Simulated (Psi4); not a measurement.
# HfF4 (SMILES F[Hf](F)(F)F): CCSD/def2-SVP (core potential)

What is the vertical ionisation energy of HfF4 at CCSD/def2-SVP (core potential)? 

The calculation is run with Psi4 1.11.

12 further runs of the same task are left out: 12 that didn't finish.

## (1) The system as given

HfF4 has 5 atoms, charge 0, and is taken as a singlet. SMILES: `F[Hf](F)(F)F`. Geometry: relaxed at PBE0-D4/def2-TZVP.

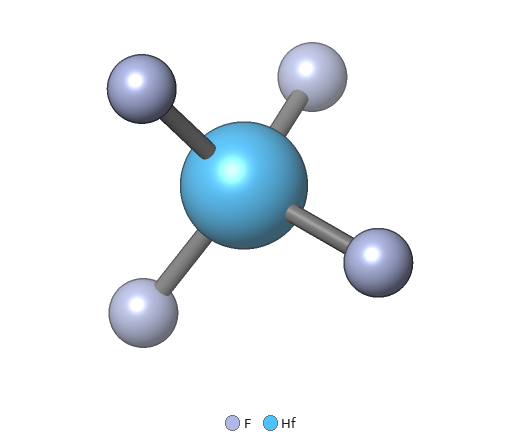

The structure, seen from a chosen angle (fluorine light blue, hafnium blue).

## (2) The energy at CCSD/def2-SVP (core potential)

The input, f4hf_ase.py:

```python
import numpy as np
from ase.calculators.psi4 import Psi4
from ase import Atoms

mol = Atoms(['F', 'Hf', 'F', 'F', 'F'], positions=[
    [-0.908700, -0.112040, 1.661430],
    [0.000000, 0.000000, 0.000000],
    [1.622880, -0.977200, 0.099740],
    [-1.093180, -0.727680, -1.368970],
    [0.379000, 1.816910, -0.392190],
])
calc = Psi4(atoms=mol, method='ccsd', basis='def2-SVP', memory='2200MB', num_threads=1, charge=0, multiplicity=1, label='psi4-calc', reference='rhf')
calc.psi4.set_options({'puream': True, 'e_convergence': 1e-09, 'd_convergence': 1e-08, 'scf_type': 'pk', 'num_frozen_docc': 4})
mol.calc = calc

print(f'energy: {mol.get_potential_energy():.6f} eV')
```

Run with:

```bash
$ python f4hf_ase.py
```

psi4-calc.dat:

```text
=> Loading Basis Set <=

    Name: DEF2-SVP
    Role: ORBITAL
    Keyword: BASIS

    !!!  WARNING: ECP capability is in beta. Please check occupations closely.  !!!

         ---------------------------------------------------------
                                   SCF
                              RHF Reference
                        1 Threads,   2098 MiB Core
         ---------------------------------------------------------

  ==> Geometry <==

    Molecular point group: c1
    Full point group: C1

    Geometry (in Angstrom), charge = 0, multiplicity = 1:

       Center              X                  Y                   Z               Mass
    ------------   -----------------  -----------------  -----------------  -----------------
         F           -0.908700000000    -0.112039257701     1.661429257701    18.998403162730
         HF           0.000000000000     0.000000742299    -0.000000742299   179.946557000000
         F            1.622880000000    -0.977199257701     0.099739257701    18.998403162730
         F           -1.093180000000    -0.727679257701    -1.368970742299    18.998403162730
         F            0.379000000000     1.816910742299    -0.392190742299    18.998403162730

  Running in c1 symmetry.

  Rotational constants: A =      0.09246  B =      0.09246  C =      0.09246 [cm^-1]
  Rotational constants: A =   2772.01809  B =   2772.01406  C =   2771.99682 [MHz]
  Nuclear repulsion =  203.528571326276847

  Charge       = 0
  Multiplicity = 1
  Electrons    = 48
  Nalpha       = 24
  Nbeta        = 24

  ==> Algorithm <==

  SCF Algorithm Type is PK.
  DIIS enabled.
  MOM disabled.
  Fractional occupation disabled.
  Guess Type is SAD.
  Energy threshold   = 1.00e-09
  Density threshold  = 1.00e-08
  Integral threshold = 1.00e-12

  ==> Primary Basis <==

  Basis Set: DEF2-SVP
    Blend: DEF2-SVP
    Number of shells: 36
    Number of basis functions: 88
    Number of Cartesian functions: 97
    Spherical Harmonics?: true
    Max angular momentum: 3

  Core potential: DEF2-SVP
    Number of shells: 4
    Number of ECP primitives: 10
    Number of ECP core electrons: 60
    Max angular momentum: 3

  ==> Integral Setup <==

  Using in-core PK algorithm.
   Calculation information:
      Number of atoms:                   5
      Number of AO shells:              36
      Number of primitives:             67
      Number of atomic orbitals:        97
      Number of basis functions:        88

      Integral cutoff                 1.00e-12
      Number of threads:                 1

  Performing in-core PK
  Using 15338972 doubles for integral storage.
  We computed 183544 shell quartets total.
  Whereas there are 222111 unique shell quartets.

  ==> DiskJK: Disk-Based J/K Matrices <==

    J tasked:                  Yes
    K tasked:                  Yes
    wK tasked:                  No
    Memory [MiB]:             1573
    Schwarz Cutoff:          1E-12

  Minimum eigenvalue in the overlap matrix is 1.3013220754E-02.
  Reciprocal condition number of the overlap matrix is 3.4894198480E-03.
    Using symmetric orthogonalization.

  ==> Pre-Iterations <==

  SCF Guess: Superposition of Atomic Densities via on-the-fly atomic UHF (no occupation information).

   -------------------------
    Irrep   Nso     Nmo
   -------------------------
     A         88      88
   -------------------------
    Total      88      88
   -------------------------

  ==> Iterations <==

                        Total Energy        Delta E     RMS |[F,P]|

   @RHF iter SAD:  -443.45521395053555   -4.43455e+02   0.00000e+00
   @RHF iter   1:  -445.03295950719763   -1.57775e+00   8.46618e-03 DIIS/ADIIS
   @RHF iter   2:  -445.13833421366360   -1.05375e-01   6.64380e-03 DIIS/ADIIS
   @RHF iter   3:  -445.24732664054318   -1.08992e-01   2.57659e-04 DIIS/ADIIS
   @RHF iter   4:  -445.24777109315994   -4.44453e-04   4.41369e-05 DIIS
   @RHF iter   5:  -445.24778634814425   -1.52550e-05   1.16491e-05 DIIS
   @RHF iter   6:  -445.24778764326641   -1.29512e-06   4.25153e-06 DIIS
   @RHF iter   7:  -445.24778775967582   -1.16409e-07   1.75187e-06 DIIS
   @RHF iter   8:  -445.24778777664210   -1.69663e-08   3.42495e-07 DIIS
   @RHF iter   9:  -445.24778777747258   -8.30482e-10   6.70075e-08 DIIS
   @RHF iter  10:  -445.24778777750646   -3.38787e-11   8.74032e-09 DIIS
  Energy and wave function converged.

  ==> Post-Iterations <==

    Orbital Energies [Eh]
    ---------------------

    Doubly Occupied:

       1A    -26.289927     2A    -26.289884     3A    -26.289883
       4A    -26.289882     5A     -3.010074     6A     -1.734375
       7A     -1.734374     8A     -1.734373     9A     -1.546821
      10A     -1.488464    11A     -1.488463    12A     -1.488463
      13A     -0.695736    14A     -0.695735    15A     -0.695734
      16A     -0.690674    17A     -0.683910    18A     -0.683910
      19A     -0.649009    20A     -0.649008    21A     -0.649008
      22A     -0.646046    23A     -0.646046    24A     -0.646046

    Virtual:

      25A      0.052313    26A      0.088919    27A      0.088920
      28A      0.088920    29A      0.123609    30A      0.123609
      31A      0.174092    32A      0.174093    33A      0.174094
      34A      0.263605    35A      0.284552    36A      0.284553
      37A      0.319453    38A      0.319454    39A      0.319454
      40A      0.795287    41A      0.795289    42A      0.795289
      43A      0.986586    44A      0.986587    45A      0.986587
      46A      1.109870    47A      1.109872    48A      1.109873
      49A      1.177517    50A      1.300602    51A      1.530253
      52A      1.530253    53A      1.530254    54A      1.586910
      55A      1.586910    56A      1.586911    57A      1.629951
      58A      1.677082    59A      1.677082    60A      1.677083
      61A      1.709560    62A      1.709562    63A      2.038207
      64A      2.038211    65A      2.038212    66A      2.154020
      67A      3.432686    68A      3.432687    69A      3.432687
      70A      3.435621    71A      3.435621    72A      3.452574
      73A      3.452575    74A      3.452575    75A      3.471042
      76A      3.471043    77A      3.531397    78A      3.531399
      79A      3.531400    80A      3.669337    81A      3.669340
      82A      3.669340    83A      3.712137    84A      3.712138
      85A      3.712139    86A      3.939241    87A     72.040063
      88A    707.015995

    Final Occupation by Irrep:
              A
    DOCC [    24 ]
    NA   [    24 ]
    NB   [    24 ]

  @RHF Final Energy:  -445.24778777750646

   => Energetics <=

    Nuclear Repulsion Energy =            203.5285713262768468
    One-Electron Energy =               -1042.7210252253260023
    Two-Electron Energy =                 393.9446661215426957
    Total Energy =                       -445.2477877775064599

Computation Completed

Properties will be evaluated at   0.000000,   0.000000,   0.000000 [a0]

Properties computed using the SCF density matrix

 Multipole Moments:

 ------------------------------------------------------------------------------------
     Multipole            Electronic (a.u.)      Nuclear  (a.u.)        Total (a.u.)
 ------------------------------------------------------------------------------------

 L = 1.  Multiply by 2.5417464519 to convert [e a0] to [Debye]
 Dipole X            :          0.0000119           -0.0000000            0.0000119
 Dipole Y            :          0.0001157           -0.0001027            0.0000129
 Dipole Z            :         -0.0001142            0.0001027           -0.0000115
 Magnitude           :                                                    0.0000210

 ------------------------------------------------------------------------------------

	total time  =          8 seconds =       0.13 minutes
 MINTS: Wrapper to libmints.

   Calculation information:
      Number of threads:                 1
      Number of atoms:                   5
      Number of AO shells:              36
      Number of SO shells:              36
      Number of primitives:             67
      Number of atomic orbitals:        97
      Number of basis functions:        88

      Number of irreps:                  1
      Integral cutoff                 1.00e-12
      Number of functions per irrep: [  88 ]

 OEINTS: Overlap, kinetic, potential, dipole, and quadrupole integrals
         stored in file 35.

      Computing two-electron integrals...done
      Computed 6413844 non-zero two-electron integrals.
        Stored in file 33.

	Wfn Parameters:
	--------------------
	Wavefunction         = CCSD
	Number of irreps     = 1
	Number of MOs        = 88
	Number of active MOs = 84
	AO-Basis             = NONE
	Semicanonical        = false
	Reference            = RHF
	Print Level          = 1

	IRREP	# MOs	# FZDC	# DOCC	# SOCC	# VIRT	# FZVR
	-----	-----	------	------	------	------	------
	 A	   88	    4	    20	    0	    64	    0
	Transforming integrals...
	IWL integrals will be deleted.
	(OO|OO)...
	Presorting SO-basis two-electron integrals.
	Sorting File: SO Ints (nn|nn) nbuckets = 1
	Constructing frozen core operators
	Starting first half-transformation.
	Sorting half-transformed integrals.
	First half integral transformation complete.
	Starting second half-transformation.
	Two-electron integral transformation complete.
	(OO|OV)...
	Starting second half-transformation.
	Two-electron integral transformation complete.
	(OO|VV)...
	Starting second half-transformation.
	Two-electron integral transformation complete.
	(OV|OO)...
	Starting first half-transformation.
	Sorting half-transformed integrals.
	First half integral transformation complete.
	Starting second half-transformation.
	Two-electron integral transformation complete.
	(OV|OV)...
	Starting second half-transformation.
	Two-electron integral transformation complete.
	(OV|VV)...
	Starting second half-transformation.
	Two-electron integral transformation complete.
	(VV|OO)...
	Starting first half-transformation.
	Sorting half-transformed integrals.
	First half integral transformation complete.
	Starting second half-transformation.
	Two-electron integral transformation complete.
	(VV|OV)...
	Starting second half-transformation.
	Two-electron integral transformation complete.
	(VV|VV)...
	Starting second half-transformation.
	Two-electron integral transformation complete.
	Frozen core energy     =   -361.36830090816818

	Size of irrep 0 of <ab|cd> integrals:     16.777 (MW) /    134.218 (MB)
	Total:                                    16.777 (MW) /    134.218 (MB)

	Size of irrep 0 of <ia|bc> integrals:      5.243 (MW) /     41.943 (MB)
	Total:                                     5.243 (MW) /     41.943 (MB)

	Size of irrep 0 of tijab amplitudes:       1.638 (MW) /     13.107 (MB)
	Total:                                     1.638 (MW) /     13.107 (MB)

	Nuclear Rep. energy          =    203.52857132627685
	SCF energy                   =   -445.24778777750646
	One-electron energy          =   -530.30357591077427
	Two-electron energy          =    242.89551771514721
	Reference energy             =   -445.24778777751840

	total time  =         32 seconds =       0.53 minutes
            **************************
            *                        *
            *        CCENERGY        *
            *                        *
            **************************

    Nuclear Rep. energy (wfn)     =  203.528571326276847
    SCF energy          (wfn)     = -445.247787777506460
    Reference energy    (file100) = -445.247787777518397

    Input parameters:
    -----------------
    Wave function   =     CCSD
    Reference wfn   =     RHF
    Brueckner       =     No
    Memory (Mbytes) =     2200.0
    Maxiter         =     50
    R_Convergence   =     1.0e-07
    E_Convergence   =     1.0e-09
    Restart         =     Yes
    DIIS            =     Yes
    AO Basis        =     NONE
    ABCD            =     NEW
    Cache Level     =     2
    Cache Type      =     LOW
    Print Level     =     1
    Num. of threads =     1
    # Amps to Print =     10
    Print MP2 Amps? =     No
    Analyze T2 Amps =     No
    Print Pair Ener =     No
    Local CC        =     No
    SCS-MP2         =     False
    SCSN-MP2        =     False
    SCS-CCSD        =     False

MP2 correlation energy -0.9705172913896425
                Solving CC Amplitude Equations
                ------------------------------
  Iter             Energy              RMS        T1Diag      D1Diag    New D1Diag    D2Diag
  ----     ---------------------    ---------   ----------  ----------  ----------   --------
     0        -0.970517291389642    0.000e+00    0.000000    0.000000    0.000000    0.109305
     1        -0.937772991851132    1.168e-01    0.016203    0.045931    0.045931    0.101069
     2        -0.961175099664877    5.143e-02    0.013653    0.038502    0.038502    0.108123
     3        -0.967692872293386    1.689e-02    0.016353    0.046997    0.046997    0.110989
     4        -0.967595869473569    3.656e-03    0.016927    0.048780    0.048780    0.111738
     5        -0.967311101785957    1.087e-03    0.017011    0.049249    0.049249    0.111819
     6        -0.967312028819451    3.901e-04    0.017055    0.049473    0.049473    0.111869
     7        -0.967310828909636    1.314e-04    0.017065    0.049547    0.049547    0.111879
     8        -0.967305770946549    4.727e-05    0.017066    0.049567    0.049567    0.111879
     9        -0.967306776120419    1.345e-05    0.017065    0.049569    0.049569    0.111880
    10        -0.967307111678622    5.341e-06    0.017065    0.049570    0.049570    0.111881
    11        -0.967306932179981    1.482e-06    0.017065    0.049570    0.049570    0.111881
    12        -0.967306925917356    3.718e-07    0.017065    0.049570    0.049570    0.111881
    13        -0.967306906176768    1.458e-07    0.017065    0.049569    0.049569    0.111881
    14        -0.967306895778997    4.219e-08    0.017065    0.049569    0.049569    0.111881
    15        -0.967306895101521    1.776e-08    0.017065    0.049569    0.049569    0.111881
    16        -0.967306895183742    6.277e-09    0.017065    0.049569    0.049569    0.111881

    Iterations converged.

    Largest TIA Amplitudes:
             13   4        -0.0491175158
             12   5        -0.0491174767
              9   7         0.0247266932
             11   9         0.0244070382
             10   6         0.0231562797
             10   2        -0.0228391822
              8   8         0.0227872190
              9   3        -0.0227828861
              8   1        -0.0208421388
              9  13        -0.0141026943

    Largest TIjAb Amplitudes:
     13  13   4   4        -0.0164470494
     12  12   5   5        -0.0164469975
      2   2   5   5        -0.0123706305
      3   3   4   4        -0.0123200900
     14  14  26  26        -0.0120355399
     16  16  28  28        -0.0120200620
     12  13   5   4        -0.0111541741
     13  12   4   5        -0.0111541741
      1   1   4   4        -0.0104103469
      1   1   5   5        -0.0103091151

    SCF energy       (wfn)                    = -445.247787777506460
    Reference energy (file100)                = -445.247787777518397

    Opposite-spin MP2 correlation energy      =   -0.689873899634128
    Same-spin MP2 correlation energy          =   -0.280643391755515
    Singles MP2 correlation energy            =   -0.000000000000000
    MP2 correlation energy                    =   -0.970517291389642
      * MP2 total energy                      = -446.218305068908023

    Opposite-spin CCSD correlation energy     =   -0.719716360622140
    Same-spin CCSD correlation energy         =   -0.247590534561601
    Singles CCSD correlation energy           =    0.000000000000000
    CCSD correlation energy                   =   -0.967306895183742
      * CCSD total energy                     = -446.215094672702151
```

The script printed:

```text
energy: -12142.131191 eV
```

Wall time 3.7 min (1 thread of Intel Xeon at 2.50GHz (Skylake/Cascade Lake), shared host); peak memory 0.58 GiB.

(Continued in part 2 of 2.)
